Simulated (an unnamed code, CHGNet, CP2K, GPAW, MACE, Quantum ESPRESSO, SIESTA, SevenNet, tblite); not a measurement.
## SIESTA on hcp Mg, size series (64 atoms): settings against a plane-wave reference

Aim: run hcp Mg, size series (64 atoms) in SIESTA and see how near its forces come to a plane-wave reference.

Main program and level: SIESTA 5.4.2; the method is named at each step.

## Step 1: Starting point

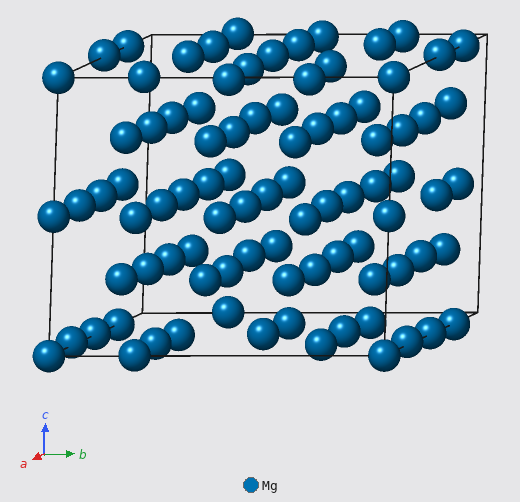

The cell as given, slightly off an axis (magnesium blue). Some periodic images of atoms are drawn too.

The cell holds 64 atoms: 64 Mg. Cell: a = 12.836 Å, b = 12.836 Å, c = 10.422 Å, α = 90.0°, β = 90.0°, γ = 120.0°. It derives from Mg (hcp), repeated 4×4×2. Hcp Mg (a = 3.209 Å, c = 5.211 Å), 4 x 4 x 2 conventional cells; every coordinate displaced by a Gaussian of 0.03 Å. Then every atom was moved at random, 0.05 Å r.m.s. a Cartesian component.

The yardstick, on the same geometry:

* method: Kohn-Sham DFT, PBE, PAW, plane waves (unnamed code); cutoff 420 eV, Γ point, fermi-dirac smearing of 0.05 eV; PAW set soft_2
* r.m.s. force component: 0.1698 eV/Å
* longest force: 0.5453 eV/Å
* pressure: -0.388 GPa
* SCF cycles: 8
* time: 18 s on 4 threads of Arm Neoverse V1, shared host
* CPU time: 67 s

## Step 2: PBE, DZP, shift 0.01 Ry, mesh 500 Ry

Method: Kohn-Sham DFT, PBE, PseudoDojo 0.4.1 norm-conserving pseudopotentials (converted to PSML), numerical atomic orbitals (DZP), diagonalisation.

The .psml files are PseudoDojo norm-conserving potentials that we converted to this format, checked against plane waves on the same files for H, C, O, Si, Ge and Ca alone.

input.fdf reads:

```
SystemLabel cell
NumberOfAtoms 64
NumberOfSpecies 1
%block ChemicalSpeciesLabel
  1 12 Mg
%endblock ChemicalSpeciesLabel
LatticeConstant 1.0 Ang
%block LatticeVectors
  12.83600 0.00000 0.00000
  -6.41800 11.11630 0.00000
  0.00000 0.00000 10.42200
%endblock LatticeVectors
PAO.BasisSize DZP
PAO.EnergyShift 0.01 Ry
XC.Functional GGA
XC.Authors PBE
MeshCutoff 500 Ry
%block kgrid_Monkhorst_Pack
  1 0 0 0.0
  0 1 0 0.0
  0 0 1 0.0
%endblock kgrid_Monkhorst_Pack
SolutionMethod diagon
OccupationFunction FD
ElectronicTemperature 580 K
SCF.Mixer.Method Pulay
SCF.Mixer.Weight 0.05
SCF.Mixer.History 8
SCF.Mix Hamiltonian
MaxSCFIterations 300
SCF.DM.Tolerance 1e-04
SCF.H.Tolerance 1.0e-3 eV
WriteForces T
Write.HirshfeldPop T
Write.VoronoiPop T
Write.DM F
Write.H F
XML.Write F
AtomicCoordinatesFormat Fractional
%block AtomicCoordinatesAndAtomicSpecies
  0.99616 0.99948 0.99967 1
  0.07718 0.16389 0.23533 1
  0.99592 0.99945 0.50077 1
  0.08602 0.17232 0.74943 1
  0.00107 0.25599 0.00279 1
  0.08472 0.41578 0.25303 1
  0.00285 0.24596 0.49653 1
  0.07941 0.41752 0.74278 1
  0.00008 0.50890 0.99228 1
  0.07653 0.65779 0.24975 1
  0.99486 0.49435 0.49546 1
  0.08797 0.66500 0.75347 1
  0.99842 0.74849 0.99272 1
  0.08743 0.91697 0.24079 1
  0.00105 0.75093 0.49010 1
  0.08350 0.92150 0.76448 1
  0.25707 0.00059 0.99817 1
  0.33456 0.16676 0.24410 1
  0.25435 0.99729 0.50138 1
  0.33152 0.16019 0.75281 1
  0.25199 0.25307 0.99543 1
  0.32913 0.40328 0.25678 1
  0.24509 0.25123 0.50046 1
  0.33120 0.40740 0.75113 1
  0.24614 0.50612 0.00011 1
  0.33355 0.66856 0.25303 1
  0.25065 0.49368 0.50705 1
  0.33558 0.66479 0.74992 1
  0.24105 0.74694 0.00103 1
  0.33348 0.91637 0.25413 1
  0.24573 0.75095 0.49241 1
  0.34519 0.91748 0.75136 1
  0.50103 0.99766 0.00364 1
  0.58297 0.17171 0.24839 1
  0.49200 0.00013 0.49805 1
  0.58733 0.16946 0.75722 1
  0.49037 0.24522 0.99682 1
  0.57785 0.40730 0.23869 1
  0.50032 0.24776 0.50295 1
  0.58477 0.41442 0.74014 1
  0.50758 0.50206 0.00236 1
  0.59242 0.67254 0.24557 1
  0.49809 0.49573 0.50096 1
  0.57791 0.66301 0.75057 1
  0.49225 0.73928 0.00875 1
  0.59457 0.92127 0.24426 1
  0.49706 0.73861 0.49218 1
  0.58289 0.91649 0.74478 1
  0.75186 0.99863 0.01117 1
  0.83111 0.16266 0.25013 1
  0.74780 0.00730 0.50239 1
  0.83508 0.16276 0.75923 1
  0.75226 0.24870 0.00657 1
  0.83276 0.41324 0.24668 1
  0.75872 0.25492 0.50507 1
  0.82094 0.41136 0.74348 1
[... 4 atom lines left out ...]
  0.74499 0.74060 0.00052 1
  0.82794 0.91621 0.24743 1
  0.74360 0.74382 0.49816 1
  0.84095 0.91391 0.74962 1
%endblock AtomicCoordinatesAndAtomicSpecies
```

The run is started by

```
OMP_NUM_THREADS=1 mpirun -np 2 siesta < input.fdf > output.txt
```

What it wrote:

```text
Version         : 5.4.2
reinit: System Name:
reinit: System Label: cell
initatom: Reading input for the pseudopotentials and atomic orbitals ----------
Species number:   1 Atomic number:   12 Label: Mg
Ground state valence configuration (from tables):   3s02  3p00  3d00  4f00
---- Processing specs for species: Mg
GGA--PBE XC_GGA_X_PBE--XC_GGA_C_PBE pb
Semicore shell(s) with  8 electrons included in the valence for Mg
Semicore shell(s): 2s 2p
Fallback to non-perturbative polarization scheme for Mg
Please see the manual if this is not desired in principle
Mg pseudopotential only contains V_ls up to l=1 -- lmxkb reset.
Using PAO.SplitTailNorm
%block ChemicalSpeciesLabel
    1   12 Mg                      # Species index, atomic number, species label
%endblock ChemicalSpeciesLabel
%block PAO.Basis                 # Define Basis set
Mg                    4                    # Species label, number of l-shells
 n=2   0   1                         # n, l, Nzeta
   2.332
   1.000
 n=3   0   2                         # n, l, Nzeta
   7.124      5.248
   1.000      1.000
 n=2   1   1                         # n, l, Nzeta
   2.593
   1.000
 n=3   1   1                         # n, l, Nzeta
   7.124
   1.000
%endblock PAO.Basis
coor:   Atomic-coordinates input format  =     Fractional
siesta: System type = bulk
initatomlists: Number of atoms, orbitals, and projectors:     64   576   512
siesta: ******************** Simulation parameters ****************************
Total number of electrons:   640.000000
Total ionic charge:   640.000000
 Kpoints in:            1 . Kpoints trimmed:            1
siesta: k-grid: Number of k-points = 1
siesta: k-points from Monkhorst-Pack grid
siesta: k-cutoff (effective) =     5.211 Ang
siesta: k-point supercell and displacements
siesta: k-grid:     1     0     0      0.000
siesta: k-grid:     0     1     0      0.000
siesta: k-grid:     0     0     1      0.000
                     ====================================
                        Single-point calculation
                     ====================================
outcell: Unit cell vectors (Ang):
       12.836000    0.000000    0.000000
       -6.418000   11.116300    0.000000
        0.000000    0.000000   10.422000
outcell: Cell vector modules (Ang)   :   12.836000   12.835998   10.422000
outcell: Cell angles (23,13,12) (deg):     90.0000     90.0000    120.0000
outcell: Cell volume (Ang**3)        :   1487.1030
Gamma-point calculation with multiply-connected orbital pairs
Gamma-point calculation with multiply-connected orbital pairs
Folding of H and S implicitly performed
Folding of H and S implicitly performed
new_DM -- step:     1
Initializing Density Matrix...
Attempting to read DM from file... Failed...
DM filled with atomic data:
InitMesh: MESH = 150 x 150 x 144 = 3240000
InitMesh: Mesh cutoff (required, used) =   500.000   503.227 Ry
stepf: Fermi-Dirac step function
        iscf     Eharris(eV)        E_KS(eV)     FreeEng(eV)     dDmax    Ef(eV) dHmax(eV)
   scf:    1  -103277.976212  -103381.578330  -103381.884060  0.802845 -3.117684  3.486871
   scf:    2  -103381.930476  -103381.755303  -103382.063396  0.010421 -3.125909  3.240542
   scf:    3  -103383.816246  -103382.927454  -103383.291487  0.124986 -3.244434  0.927052
   scf:    4  -103383.001747  -103383.038604  -103383.401994  0.053066 -3.260754  0.298315
   scf:    5  -103383.050898  -103383.045322  -103383.409094  0.004125 -3.260464  0.255103
   scf:    6  -103383.055268  -103383.056386  -103383.420826  0.015570 -3.260730  0.076375
   scf:    7  -103383.062981  -103383.060591  -103383.423171  0.006475 -3.262251  0.034212
   scf:    8  -103383.060658  -103383.060629  -103383.423306  0.000472 -3.262489  0.030336
   scf:    9  -103383.060243  -103383.060488  -103383.423557  0.001479 -3.262986  0.009290
   scf:   10  -103383.060173  -103383.060338  -103383.423604  0.000757 -3.263443  0.004598
   scf:   11  -103383.060153  -103383.060247  -103383.423614  0.000324 -3.263728  0.002465
   scf:   12  -103383.060184  -103383.060216  -103383.423615  0.000079 -3.263801  0.001732
   scf:   13  -103383.060100  -103383.060158  -103383.423618  0.000213 -3.264052  0.000945
   scf:   14  -103383.060155  -103383.060157  -103383.423618  0.000027 -3.264075  0.000888
SCF Convergence by DM+H criterion
max |DM_out - DM_in|         :     0.0000267166
max |H_out - H_in|      (eV) :     0.0008877663
SCF cycle converged after 14 iterations
Using DM_out to compute the final energy and forces
siesta: E_KS(eV) =          -103383.0602
siesta: E_KS - E_eggbox =   -103383.0602
siesta: Atomic forces (eV/Ang):
     1    0.095041    0.019077   -0.055190
     2    0.249273   -0.038768    0.609880
     3    0.240768   -0.048266   -0.173991
     4   -0.051589   -0.190610    0.057912
     5    0.025364   -0.020915   -0.276813
     6   -0.072992    0.000655   -0.113859
     7   -0.256180    0.069494    0.030388
     8    0.079950   -0.104680    0.220365
     9    0.168963   -0.571749    0.277913
    10    0.062112    0.273960   -0.229506
    11    0.153065    0.238262    0.167420
    12   -0.312504    0.237078   -0.643881
[...]
60    0.252553    0.030429    0.193210
    61    0.147333    0.415741   -0.289050
    62    0.526345   -0.114422    0.384792
    63    0.111646    0.301296   -0.039319
    64   -0.527778   -0.012106    0.096460
----------------------------------------
   Tot    0.226021   -0.000108   -0.146528
----------------------------------------
   Max    0.789264
   Res    0.269738    sqrt( Sum f_i^2 / 3N )
----------------------------------------
   Max    0.789264    constrained
Stress tensor Voigt[x,y,z,yz,xz,xy] (kbar):       -4.43       -4.25       -1.31        0.43       -0.12       -0.53
(Free)E + p*V (eV/cell)  -103380.3326
Target enthalpy (eV/cell)  -103383.4236
siesta: Program's energy decomposition (eV):
siesta: Ebs     =    -28716.304650
siesta: Eions   =    126262.715352
siesta: Ena     =      8447.624259
siesta: Ekin    =     58861.054430
siesta: Enl     =    -31293.107765
siesta: DEna    =       603.952710
siesta: DUscf   =        17.804914
siesta: Ex      =    -12992.213897
siesta: Ec      =      -765.459455
siesta: Exc     =    -13757.673352
siesta: Eharris =   -103383.060155
siesta: Etot    =   -103383.060157
siesta: FreeEng =   -103383.423618
siesta: Final energy (eV):
siesta:  Band Struct. =  -28716.304650
siesta:       Kinetic =   58861.054430
siesta:       Hartree =   37769.955129
siesta:         Exch. =  -12992.213897
siesta:         Corr. =    -765.459455
siesta:   Exch.-corr. =  -13757.673352
siesta:  Ion-electron = -145252.112658
siesta:       Ion-ion =  -41004.283706
siesta:         Total = -103383.060157
siesta:         Fermi =      -3.264075
siesta: Stress tensor (static) (eV/Ang**3):
siesta:    -0.002763   -0.000331   -0.000076
siesta:    -0.000331   -0.002653    0.000267
siesta:    -0.000076    0.000267   -0.000819
siesta: Cell volume =       1487.102953 Ang**3
siesta: Pressure (static):
siesta:                Solid            Molecule  Units
siesta:           0.00002264         -0.00002719  Ry/Bohr**3
siesta:           0.00207852         -0.00249656  eV/Ang**3
siesta:           3.33015178         -3.99992233  kBar
    Orbital volume contribution        =          44.516897 eV
    (Free)E + p_basis*V_orbitals       =     -103338.906721 eV
    (Free)Eharris+ p_basis*V_orbitals  =     -103338.906720 eV
Hirshfeld Atomic Populations:
Atom #   charge [q] valence [e]  Species
     1     0.004729    9.995271  Mg
     2     0.001399    9.998601  Mg
     3     0.003064    9.996936  Mg
     4    -0.006951   10.006951  Mg
     5     0.004078    9.995922  Mg
     6     0.002881    9.997119  Mg
     7    -0.006166   10.006166  Mg
     8     0.004112    9.995888  Mg
     9    -0.005954   10.005954  Mg
    10    -0.007670   10.007670  Mg
    11     0.003903    9.996097  Mg
    12     0.009532    9.990468  Mg
[...]
--------------------
 Total     0.000031
Voronoi Atomic Populations:
Atom #   charge [q] valence [e]  Species
[...]
60    -0.001815   10.001815  Mg
    61    -0.000830   10.000830  Mg
    62    -0.004239   10.004239  Mg
    63    -0.007100   10.007100  Mg
    64    -0.002096   10.002096  Mg
--------------------
 Total     0.000032
```

Banners, paths, timers and routine set-up lines are dropped from the logs unmarked, and long logs keep their key lines alone; longer cuts are marked.

Against the reference:

- r.m.s. force component: 0.2697 eV/Å
- r.m.s. difference of force components: 101.3 meV/Å
- longest difference of force vectors: 322.7 meV/Å
- force difference over r.m.s. force: 59.67 %
- slope of forces against the reference's: 1.583
- correlation of force components: 0.9969
- pressure: 0.333 GPa
- pressure difference: 0.721 GPa

This run lies far from the reference in forces at the same functional.

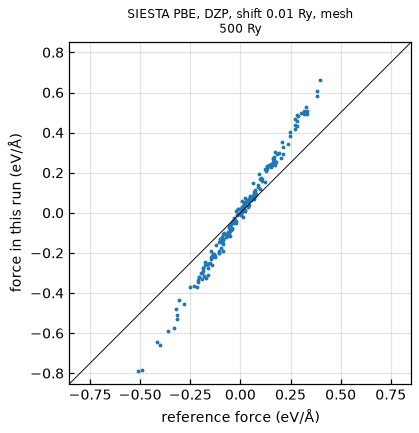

Force components against those of the reference; the line marks equality.

The surroundings of Mg47, picked at random, nearest first, numbered as they follow in the input and with coordinates relative to it.

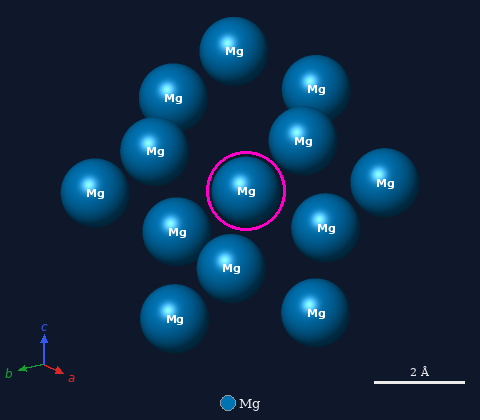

The atoms of the table, within 3.4 Å (arrows a, b, c point along x, y, z); some may hide others; the central atom is ringed.

```tsv
atom	x	y	z	distance (Å)	bonds	Hirshfeld charge (e)	Fx	Fy	Fz (eV/Å)
Mg47	0.00	0.00	0.00	0.00	12	0.00	-0.16	0.50	0.23
Mg26	-1.65	-0.78	-2.49	3.09	12	0.01	0.04	-0.20	-0.08
Mg43	1.57	-2.70	0.09	3.13	12	0.00	0.08	-0.01	-0.25
Mg63	3.13	0.06	0.06	3.13	12	-0.01	0.11	0.30	-0.04
Mg42	1.65	-0.73	-2.57	3.14	12	0.00	-0.22	-0.48	0.29
Mg27	-1.59	-2.72	0.15	3.16	12	0.00	-0.20	0.24	-0.22
Mg44	1.52	-0.84	2.69	3.21	12	0.00	0.08	0.04	0.01
Mg28	-1.60	-0.82	2.69	3.23	12	-0.01	-0.09	0.02	-0.08
Mg46	0.08	2.03	-2.58	3.29	12	0.00	-0.66	-0.26	0.49
Mg48	-0.04	1.98	2.63	3.29	12	0.00	0.21	-0.14	0.24
Mg31	-3.31	0.14	0.00	3.31	12	0.00	0.26	-0.25	0.51
Mg51	1.49	2.99	0.11	3.34	12	0.01	0.13	-0.37	-0.11
Mg35	-1.74	2.91	0.06	3.39	12	0.00	0.66	0.02	0.04
```

Forces lie 60 % from the reference's.

## Step 3: PBE, TZP, shift 0.01 Ry, mesh 500 Ry

Method: Kohn-Sham DFT, PBE, PseudoDojo 0.4.1 norm-conserving pseudopotentials (converted to PSML), numerical atomic orbitals (TZP), diagonalisation.

Changes to input.fdf since step 2:

```diff
@@ -12,3 +12,3 @@
 %endblock LatticeVectors
-PAO.BasisSize DZP
+PAO.BasisSize TZP
 PAO.EnergyShift 0.01 Ry
```

What it wrote:

```text
Version         : 5.4.2
reinit: System Name:
reinit: System Label: cell
initatom: Reading input for the pseudopotentials and atomic orbitals ----------
Species number:   1 Atomic number:   12 Label: Mg
Ground state valence configuration (from tables):   3s02  3p00  3d00  4f00
---- Processing specs for species: Mg
GGA--PBE XC_GGA_X_PBE--XC_GGA_C_PBE pb
[... lines left out ...]
        iscf     Eharris(eV)        E_KS(eV)     FreeEng(eV)     dDmax    Ef(eV) dHmax(eV)
[... lines left out ...]
SCF Convergence by DM+H criterion
[... lines left out ...]
SCF cycle converged after 16 iterations
[... lines left out ...]
   Max    0.729874
[... lines left out ...]
   Max    0.729874    constrained
Stress tensor Voigt[x,y,z,yz,xz,xy] (kbar):       -0.50       -0.36        7.88        0.37       -0.09       -0.63
[... lines left out ...]
siesta: FreeEng =   -103384.545642
[... lines left out ...]
siesta:         Fermi =      -3.304570
[... lines left out ...]
siesta:    -0.000392   -0.000222    0.000228
siesta:    -0.000054    0.000228    0.004917
siesta: Cell volume =       1487.102953 Ang**3
siesta: Pressure (static):
siesta:                Solid            Molecule  Units
siesta:          -0.00001591         -0.00006376  Ry/Bohr**3
siesta:          -0.00146111         -0.00585384  eV/Ang**3
siesta:          -2.34094971         -9.37888535  kBar
    Orbital volume contribution        =          54.375868 eV
    (Free)E + p_basis*V_orbitals       =     -103330.169774 eV
    (Free)Eharris+ p_basis*V_orbitals  =     -103330.169778 eV
Hirshfeld Atomic Populations:
Atom #   charge [q] valence [e]  Species
     1     0.005086    9.994914  Mg
     2     0.001049    9.998951  Mg
     3     0.003847    9.996153  Mg
[...]
--------------------
 Total     0.000010
Voronoi Atomic Populations:
Atom #   charge [q] valence [e]  Species
[...]
63    -0.006938   10.006938  Mg
    64    -0.002431   10.002431  Mg
--------------------
 Total     0.000010
```

Numbers from this run, and their distance from the reference:

- r.m.s. force component: 0.255 eV/Å
- r.m.s. difference of force components: 86.97 meV/Å
- longest difference of force vectors: 279.3 meV/Å
- force difference over r.m.s. force: 51.21 %
- slope of forces against the reference's: 1.497
- correlation of force components: 0.9965
- pressure: -0.2341 GPa
- pressure difference: 0.1539 GPa

This run lies far from the reference in forces at the same functional.

Against the first run (60 %), the force difference from the reference is 51 %, with 640 basis functions against 576: the larger basis brings the forces nearer.

## Step 4: All runs compared

Differences are against the plane-wave reference, forces as r.m.s. over components; share is that over the reference's r.m.s. force, slope the least-squares factor from reference forces to these. Total energies of different programs have different zeros and aren't compared.

```tsv
run	Δ force, r.m.s. (meV/Å)	share (%)	slope	Δ pressure (GPa)	cores	CPU time	memory (GiB)
reference	-	-	-	-	4	67 s	1.8
SIESTA PBE, DZP, shift 0.01 Ry, mesh 500 Ry	101	59.7	1.583	0.721	2	-	-
SIESTA PBE, TZP, shift 0.01 Ry, mesh 500 Ry	87.0	51.2	1.497	0.154	2	-	-
```

CPU time is summed over cores on a shared host, where runs went side by side, so it is rough.

## Step 5: Summary of results

```yaml
nearest_in_forces: SIESTA PBE, TZP, shift 0.01 Ry, mesh 500 Ry, 51 %
```

In words: The PBE runs in local orbitals differ by 51 % (SIESTA PBE, TZP, shift 0.01 Ry, mesh 500 Ry) to 60 % (SIESTA PBE, DZP, shift 0.01 Ry, mesh 500 Ry); basis, grid and potentials can all enter, and differences of this size make the forces unusable. SIESTA PBE, DZP, shift 0.01 Ry, mesh 500 Ry stiffens the forces by a factor of 1.58 while following their directions (correlation 0.997); the slopes of the 2 SIESTA runs lie between 1.50 and 1.58. The electronic-structure runs sample only Γ, in a cell whose shortest periodic width is 10 Å, which is coarse for a cell with partly filled levels.

[Also dropped from logs without a mark: logging warnings of Python, and SIESTA's first energy breakdown and zero terms.]

[Logs are printed without paths, hosts, clocks, repeated set-up lines and the standing remarks that a program may print on its own settings, such as how far it seeks lower states.]

[Hosts, paths, dates, database ids (printed as entryN), source tags and the programs' standing remarks are cut or masked in the printed files.]

[This study's Quantum ESPRESSO runs used version 7.5.]
